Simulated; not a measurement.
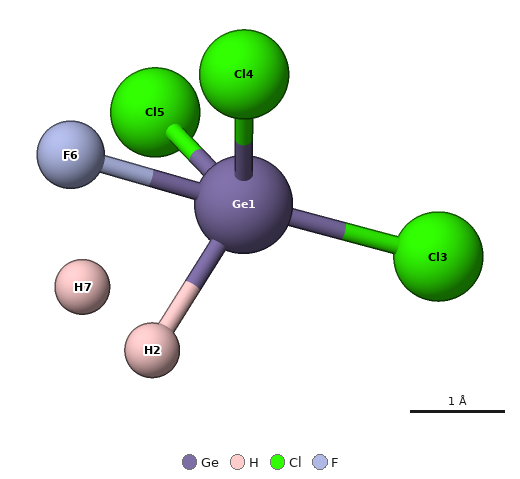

**Figure 1.** The structure as given in the input (ball-and-stick view, seen at a tilt; atoms are numbered from 1 in the order of the input). Sticks mark near contacts.

**GeH2Cl3F: geometry relaxation**

System: GeH2Cl3F.
Method: RKS PBE0/def2-SVP.

The input holds or restrains some coordinates. It belongs to a series of runs on one base structure; here: pulled along the bonds that form and break, towards end B. Figures and captions count atoms from 1; the log counts them from 0 in places.

The program's output
```
The last accepted step is kept in [file] (removed where the run ends without a failure and the disk answers)
Engine: dft, x86_64-unknown-linux-gnu
Functional definition: PBE0
  parameter a = 0.25
  parameter kappa = 0.804
  parameter beta = 0.06672455060314922
  exchange = (1 - a)*pbe_x(kappa = kappa, mu = beta*pi^2/3) + a*exact_x
  correlation = pbe_c(beta = beta)
1095 factors; integrals over basis functions are off by at most 3.9e-4 eV
mean field evaluation 1: about -96788.6431 eV, gradient 4.3e1 eV
mean field evaluation 2: about -96730.5283 eV, gradient 1.6e2 eV
mean field evaluation 4: about -96792.1275 eV, gradient 8.2e0 eV
mean field evaluation 8: about -96792.2898 eV, gradient 5.6e-1 eV
mean field evaluation 16: about -96792.2905 eV, gradient 4.4e-5 eV
mean field -96792.29054760 eV, -3557.0510694532 hartree, gradient 4.3e-5 eV, S^2 0.000000; 0 other end points of the search recorded, 0 dependent functions left out
the calculation of the forces begins
reference -96792.29056932 eV, -3557.0510702515 hartree; 47, 47 occupied and 63, 63 virtual orbitals, 1095 factors
relax step   1: F+E_penalty+E_count = -96792.29054760 eV  Δ(F+E_penalty+E_count) = +0.000e0 eV  max|allowed force component| = 3.999e0 eV/Å  E_restraint = 21.28976273 eV  max|allowed force component, restraints' pulls added| = 2.390e1 eV/Å  Δτ_max = 0.0000 Å  (32 SCF iters, accepted)
  distance Ge 0 - F 5 = 1.9800 Å
  distance H 6 - H 1 = 1.0189 Å
  distance Ge 0 - H 1 = 1.9000 Å
  distance H 6 - F 5 = 1.4286 Å
these checks for a lower state are left out or cut short: starts, cluster_reference, orbital_swaps, neighbouring_geometries, increment
1095 factors; integrals over basis functions are off by at most 3.4e-4 eV
mean field -96792.63631577 eV, -3557.0637761991 hartree, gradient 7.0e-6 eV, S^2 0.000000; 0 other end points of the search recorded, 0 dependent functions left out
[... from here on the field's lines of each further geometry are left out, up to the last ...]
relax step   2: F+E_penalty+E_count = -96792.63631577 eV  Δ(F+E_penalty+E_count) = -3.458e-1 eV  max|allowed force component| = 2.904e0 eV/Å  E_restraint = 8.05313624 eV  max|allowed force component, restraints' pulls added| = 1.417e1 eV/Å  Δτ_max = 0.1949 Å  (39 SCF iters, accepted)
relax step   3: F+E_penalty+E_count = -96793.12206545 eV  Δ(F+E_penalty+E_count) = -4.857e-1 eV  max|allowed force component| = 2.855e0 eV/Å  E_restraint = 1.40154501 eV  max|allowed force component, restraints' pulls added| = 7.056e0 eV/Å  Δτ_max = 0.1947 Å  (36 SCF iters, accepted)
relax step   4: F+E_penalty+E_count = -96794.38536753 eV  Δ(F+E_penalty+E_count) = -1.263e0 eV  max|allowed force component| = 2.495e0 eV/Å  E_restraint = 0.08330774 eV  max|allowed force component, restraints' pulls added| = 1.504e0 eV/Å  Δτ_max = 0.1949 Å  (36 SCF iters, accepted)
relax step   5: F+E_penalty+E_count = -96795.01247711 eV  Δ(F+E_penalty+E_count) = -6.271e-1 eV  max|allowed force component| = 1.680e0 eV/Å  E_restraint = 0.09261302 eV  max|allowed force component, restraints' pulls added| = 7.128e-1 eV/Å  Δτ_max = 0.1947 Å  (31 SCF iters, accepted)
relax step   6: F+E_penalty+E_count = -96795.38609213 eV  Δ(F+E_penalty+E_count) = -3.736e-1 eV  max|allowed force component| = 1.115e0 eV/Å  E_restraint = 0.11127992 eV  max|allowed force component, restraints' pulls added| = 1.405e0 eV/Å  Δτ_max = 0.1916 Å  (30 SCF iters, accepted)
relax step   7: F+E_penalty+E_count = -96795.63444366 eV  Δ(F+E_penalty+E_count) = -2.484e-1 eV  max|allowed force component| = 1.273e0 eV/Å  E_restraint = 0.10066923 eV  max|allowed force component, restraints' pulls added| = 1.103e0 eV/Å  Δτ_max = 0.2000 Å  (32 SCF iters, accepted)
relax step   8: F+E_penalty+E_count = -96795.82592193 eV  Δ(F+E_penalty+E_count) = -1.915e-1 eV  max|allowed force component| = 1.349e0 eV/Å  E_restraint = 0.08595140 eV  max|allowed force component, restraints' pulls added| = 7.992e-1 eV/Å  Δτ_max = 0.1950 Å  (30 SCF iters, accepted)
relax step   9: F+E_penalty+E_count = -96795.88900864 eV  Δ(F+E_penalty+E_count) = -6.309e-2 eV  max|allowed force component| = 1.659e0 eV/Å  E_restraint = 0.06050493 eV  max|allowed force component, restraints' pulls added| = 2.726e-1 eV/Å  Δτ_max = 0.1757 Å  (31 SCF iters, accepted)
the calculation of the forces begins
reference -96795.89524936 eV, -3557.1835397997 hartree; 47, 47 occupied and 63, 63 virtual orbitals, 1096 factors
relax step  10: F+E_penalty+E_count = -96795.89522706 eV  Δ(F+E_penalty+E_count) = -6.218e-3 eV  max|allowed force component| = 1.634e0 eV/Å  E_restraint = 0.06054599 eV  max|allowed force component, restraints' pulls added| = 1.202e-1 eV/Å  Δτ_max = 0.0392 Å  (31 SCF iters, accepted)
  distance Ge 0 - F 5 = 1.6978 Å
  distance H 6 - H 1 = 0.7170 Å
  distance Ge 0 - H 1 = 2.7691 Å
  distance H 6 - F 5 = 2.1303 Å
1096 factors; integrals over basis functions are off by at most 4.6e-4 eV
mean field evaluation 96: about -96795.8952 eV, gradient 1.3e-5 eV
```

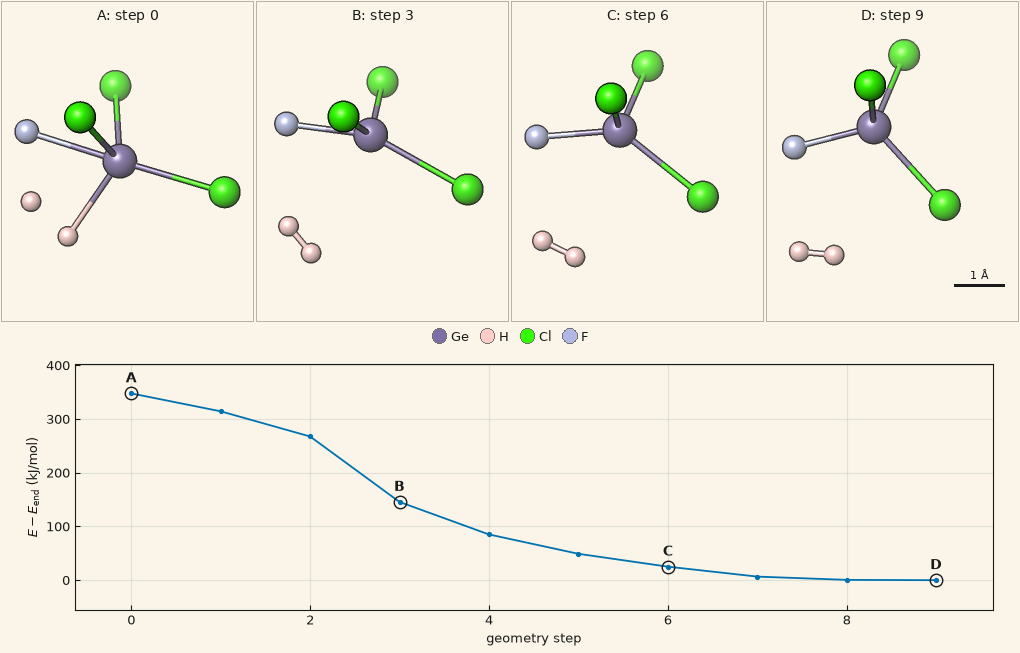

**Figure 2.** Frames of the restrained relaxation (ball-and-stick view, seen at a tilt) above the curves, on which the letters mark them (the first geometry is step 0 here and step 1 in the log).

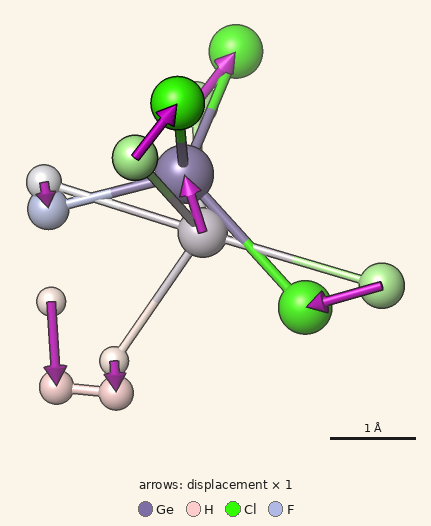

**Figure 3.** Start (faint) and end (solid) with the displacements as pink arrows, at true length (ball-and-stick view, seen at a tilt). The two geometries are laid on each other by the best rigid fit. Over 9 geometry steps the energy falls by 347.8 kJ/mol. The largest force component goes from 4 to 1.6 eV/Å. H7 moves most after the best rigid fit: 1.02 Å. Largest moves by element: H 1.02 Å, Cl 0.96 Å, Ge 0.73 Å, F 0.32 Å. Distances before and after: Ge1–H2 1.900 → 2.769 Å, H2–H7 1.019 → 0.717 Å, Ge1–F6 1.980 → 1.698 Å, Ge1–Cl3 2.220 → 2.119 Å. New bonds form: H2–H7 (1.02 → 0.72 Å). Among the angles that change: Cl3–Ge1–F6 178.9° → 117.1°, Cl4–Ge1–F6 70.0° → 106.0°. (Atoms are counted from 1 in the order of the input.)

```
mean field -96795.89522706 eV, -3557.1835389802 hartree, gradient 1.3e-5 eV, S^2 0.000000; 1 other end points of the search recorded, 0 dependent functions left out
the calculation of the forces begins
reference -96795.89524936 eV, -3557.1835397997 hartree; 47, 47 occupied and 63, 63 virtual orbitals, 1096 factors
Total energy: -96795.89524936 eV, -3557.1835397997 hartree
Atom 0 at    -0.547824    -0.000000    -0.451620 Å, force     0.162532    -0.000000    -1.071607 eV/Å
Atom 1 at     0.173096     0.000000     2.221976 Å, force     1.634123    -0.000000    -0.285218 eV/Å
Atom 2 at     1.503606    -0.000000     0.078319 Å, force     0.059724    -0.000000     0.059960 eV/Å
Atom 3 at    -0.941700     1.752128    -1.584263 Å, force    -0.000837    -0.017903     0.033826 eV/Å
Atom 4 at    -0.941700    -1.752128    -1.584263 Å, force    -0.000837     0.017903     0.033826 eV/Å
Atom 5 at    -1.674807     0.000000     0.818149 Å, force    -0.551667     0.000000     0.190931 eV/Å
Atom 6 at    -0.456272    -0.000000     2.565502 Å, force    -1.303039     0.000000     1.038282 eV/Å
Dipole moment:     0.124630     0.000000    -0.063114 e Å
```

Trajectory as extended XYZ (Å, eV, eV/Å), 10 frames, from step=1 to step=10
```
7
Properties=species:S:1:pos:R:3:forces:R:3 step=1 energy=-96792.29055
Ge    0.0000    0.0000    0.0000   -2.5444   0.0000  -1.2336
H     0.0000    0.0000    1.9000   -0.3713   0.0000  -0.7256
Cl    2.0935    0.0000   -0.7393   -1.1297   0.0000   0.8345
Cl   -1.0456    1.8115   -0.7393    1.9834   0.4811  -0.6369
Cl   -1.0456   -1.8115   -0.7393    1.9834  -0.4811  -0.6369
F    -1.8790    0.0000    0.6243    0.1378   0.0000   3.9994
H    -1.0089    0.0000    1.7574   -0.0591   0.0000  -1.6010
7
Properties=species:S:1:pos:R:3:forces:R:3 step=2 energy=-96792.63632
Ge   -0.0947    0.0000   -0.1682   -2.9044   0.0000  -0.5450
H    -0.0607    0.0000    2.0852   -0.3316   0.0000  -0.1497
Cl    2.0727    0.0000   -0.7299   -1.5421   0.0000   0.9195
Cl   -1.0274    1.8343   -0.7591    1.6712   1.3472  -1.1741
Cl   -1.0274   -1.8343   -0.7591    1.6712  -1.3472  -1.1741
F    -1.8850    0.0000    0.5360    0.4955   0.0000   2.1015
H    -0.8630    0.0000    1.8589    0.9402   0.0000   0.0219
7
Properties=species:S:1:pos:R:3:forces:R:3 step=3 energy=-96793.12207
Ge   -0.2202    0.0000   -0.3037   -1.0186   0.0000  -0.2356
H    -0.0711    0.0000    2.2267    2.8550   0.0000   1.0056
Cl    2.0272    0.0000   -0.7056   -1.9726   0.0000   0.8199
Cl   -0.9974    1.8769   -0.7926    1.2590   2.0901  -1.4783
Cl   -0.9974   -1.8769   -0.7926    1.2590  -2.0901  -1.4783
F    -1.8877    0.0000    0.4227    0.0728   0.0000   2.1058
H    -0.7389    0.0000    2.0090   -2.4547   0.0000  -0.7392
7
Properties=species:S:1:pos:R:3:forces:R:3 step=4 energy=-96794.38537
Ge   -0.3674    0.0000   -0.3929    0.2904   0.0000  -0.8068
H    -0.0063    0.0000    2.3273    2.4954   0.0000   0.7217
Cl    1.8628    0.0000   -0.6395   -1.5044   0.0000   0.6438
Cl   -0.9004    2.0043   -0.9037    0.7163   0.3823  -0.7927
Cl   -0.9004   -2.0043   -0.9037    0.7163  -0.3823  -0.7927
F    -1.8871    0.0000    0.4338   -0.4687   0.0000   1.5552
H    -0.6867    0.0000    2.1427   -2.2453   0.0000  -0.5285
7
Properties=species:S:1:pos:R:3:forces:R:3 step=5 energy=-96795.01248
Ge   -0.4621    0.0000   -0.4152    0.2312   0.0000  -0.7296
H     0.0640    0.0000    2.3036    1.6795   0.0000   0.2934
Cl    1.7068    0.0000   -0.5230   -0.4498   0.0000   0.6143
Cl   -0.8198    2.0180   -1.0279    0.0965  -0.0648  -0.5260
Cl   -0.8198   -2.0180   -1.0279    0.0965   0.0648  -0.5260
F    -1.9005    0.0000    0.5291   -0.2275   0.0000   0.9462
H    -0.6543    0.0000    2.2250   -1.4263   0.0000  -0.0723
7
Properties=species:S:1:pos:R:3:forces:R:3 step=6 energy=-96795.38609
Ge   -0.5110    0.0000   -0.4329    0.1689   0.0000  -0.7148
H     0.1258    0.0000    2.2633    1.1153   0.0000   0.1340
Cl    1.6363    0.0000   -0.3448   -0.2008   0.0000   0.5572
Cl   -0.8289    1.9850   -1.1762   -0.0722  -0.3152  -0.3780
Cl   -0.8289   -1.9850   -1.1762   -0.0722   0.3152  -0.3780
F    -1.8716    0.0000    0.6148   -0.0923   0.0000   0.6123
H    -0.6072    0.0000    2.3158   -0.8466   0.0000   0.1674
7
Properties=species:S:1:pos:R:3:forces:R:3 step=7 energy=-96795.63444
Ge   -0.5051    0.0000   -0.4028    0.0347   0.0000  -1.1142
H     0.1464    0.0000    2.2951    1.2731   0.0000   0.0874
Cl    1.6282    0.0000   -0.2389   -0.2023   0.0000   0.5743
Cl   -0.8765    1.8796   -1.3394   -0.0305  -0.1702  -0.2068
Cl   -0.8765   -1.8796   -1.3394   -0.0305   0.1702  -0.2068
F    -1.8256    0.0000    0.6876   -0.0600   0.0000   0.5936
H    -0.5766    0.0000    2.4016   -0.9845   0.0000   0.2726
7
Properties=species:S:1:pos:R:3:forces:R:3 step=8 energy=-96795.82592
Ge   -0.5382    0.0000   -0.4376    0.3473   0.0000  -0.7667
H     0.1815    0.0000    2.2384    1.3494   0.0000  -0.0041
Cl    1.5733    0.0000   -0.0519   -0.3906   0.0000   0.2279
Cl   -0.9075    1.8373   -1.4391   -0.0215  -0.1310  -0.1687
Cl   -0.9075   -1.8373   -1.4391   -0.0215   0.1310  -0.1687
F    -1.7736    0.0000    0.7421   -0.1974   0.0000   0.3433
H    -0.5136    0.0000    2.4509   -1.0658   0.0000   0.5370
7
Properties=species:S:1:pos:R:3:forces:R:3 step=9 energy=-96795.88901
Ge   -0.5392    0.0000   -0.4455    0.1167   0.0000  -1.2302
H     0.1569    0.0000    2.2356    1.6587   0.0000  -0.3098
Cl    1.5210    0.0000    0.0431    0.0463   0.0000   0.1522
Cl   -0.9424    1.7480   -1.5863    0.0057  -0.0318   0.0702
Cl   -0.9424   -1.7480   -1.5863    0.0057   0.0318   0.0702
F    -1.6686    0.0000    0.8210   -0.5451   0.0000   0.2170
H    -0.4708    0.0000    2.5821   -1.2880   0.0000   1.0304
7
Properties=species:S:1:pos:R:3:forces:R:3 step=10 energy=-96795.89523
Ge   -0.5478    0.0000   -0.4516    0.1625   0.0000  -1.0716
H     0.1731    0.0000    2.2220    1.6341   0.0000  -0.2852
Cl    1.5036    0.0000    0.0783    0.0597   0.0000   0.0600
Cl   -0.9417    1.7521   -1.5843   -0.0008  -0.0179   0.0338
Cl   -0.9417   -1.7521   -1.5843   -0.0008   0.0179   0.0338
F    -1.6748    0.0000    0.8181   -0.5517   0.0000   0.1909
H    -0.4563    0.0000    2.5655   -1.3030   0.0000   1.0383
```

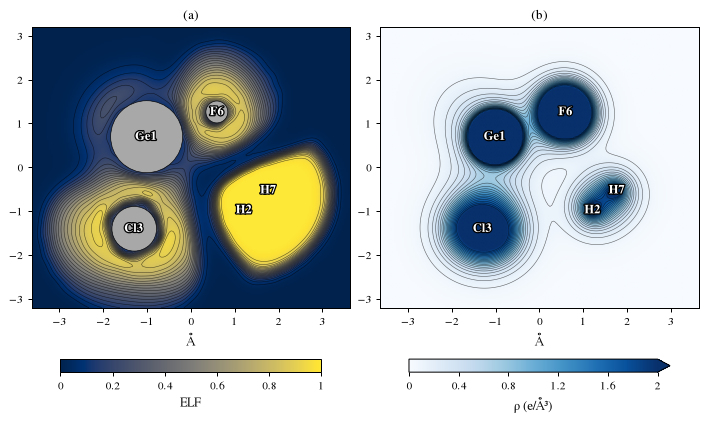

**Figure 4.** (a) ELF; (b) total electron density on the plane of atoms Cl3, Ge1 and F6. Grey discs, where drawn, cover atomic cores. Atoms in the plane: Ge, H, Cl and F. Ge1···H2 (2.77 Å): ρ at the midpoint is about 0.11 e/Å³, with its minimum of 0.08 e/Å³ about 1.7 Å from Ge; the ELF is only about 0 between them; a non-bonded, intermolecular contact.

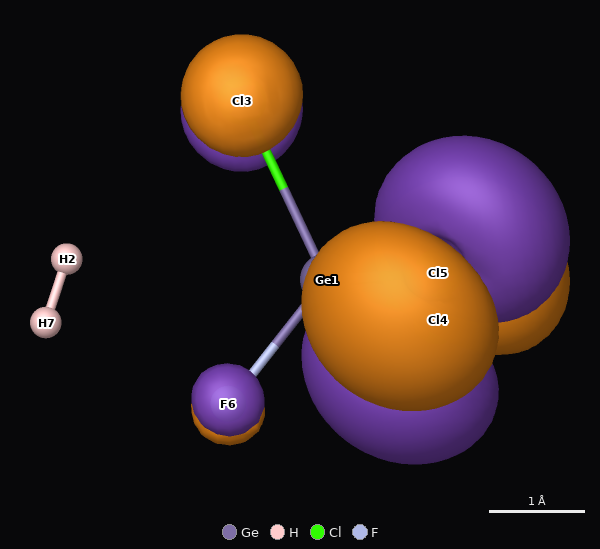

**Figure 5.** The HOMO−1 at ±0.1 Å⁻³ᐟ² (orange and purple are the two phases), seen from the side. Its energy is −9.81 eV.

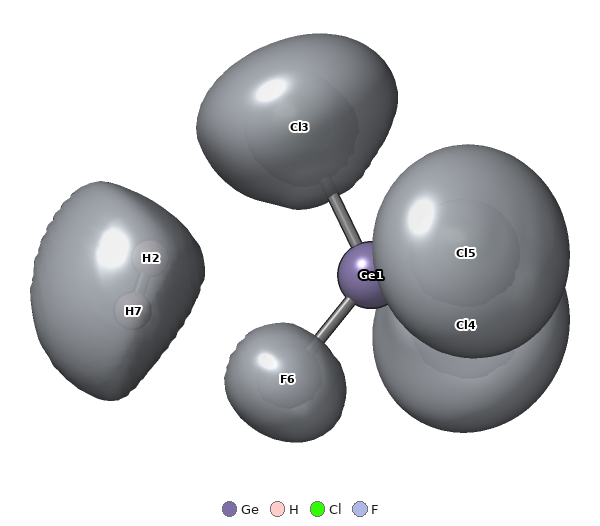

**Figure 6.** Isosurface of the ELF at 0.75 (grey), seen from the side. Core shells and regions of very low density are left out. Along the contacts the grid gives the following. Ge1···H2 (2.77 Å): the ELF is only about 0 between them; a non-bonded, intermolecular contact. Ge–F (1.70 Å): the ELF peaks at about 0.80 in the valence shell of F, 0.5 Å from its nucleus, and is about 0.20 at the midpoint.

The run was set up as follows.

The input
```yaml
crystal:
  periodic: [false, false, false]
  atoms:
    - { symbol: Ge, position_ang: [0.0, 0.0, 0.0] }
    - { symbol: H, position_ang: [0.0, 0.0, 1.9] }
    - { symbol: Cl, position_ang: [2.0935, 0.0, -0.7393] }
    - { symbol: Cl, position_ang: [-1.0456, 1.8115, -0.7393] }
    - { symbol: Cl, position_ang: [-1.0456, -1.8115, -0.7393] }
    - { symbol: F, position_ang: [-1.879, 0.0, 0.6243] }
    - { symbol: H, position_ang: [-1.0089, 0.0, 1.7574] }
basis:
  gaussian: { orbitals: def2-SVP }
hamiltonian:
  xc: pbe0
relax:
  f_tol: 0.15
  max_steps: 25
  restrain:
    - { distance: [0, 5], at: 1.68, k: 30.0 }
    - { distance: [6, 1], at: 0.66, k: 30.0 }
    - { distance: [0, 1], at: 2.75, k: 30.0 }
    - { distance: [6, 5], at: 2.12, k: 30.0 }
output:
  orbitals: {}
```

Launched with:
```bash
dft run input.yaml --threads 4 --pin off --max-ram 5120MiB --backend cpu --events-out ev --progress --plain --runs-dir out
```

Summary

```tsv
quantity	value
outcome	converged under the restraints of the input
total energy	−96795.8952 eV
mean-field energy	−96795.8952 eV
largest force (length of the vector) at the end, held atoms and coordinates included	1.666 eV/Å
hardware	4 threads of Intel Xeon @ 2.50GHz (Skylake/Cascade Lake), 32 GiB of memory available, shared host
wall time	24 s (CPU time 83 s)
peak memory	0.31 GiB
```
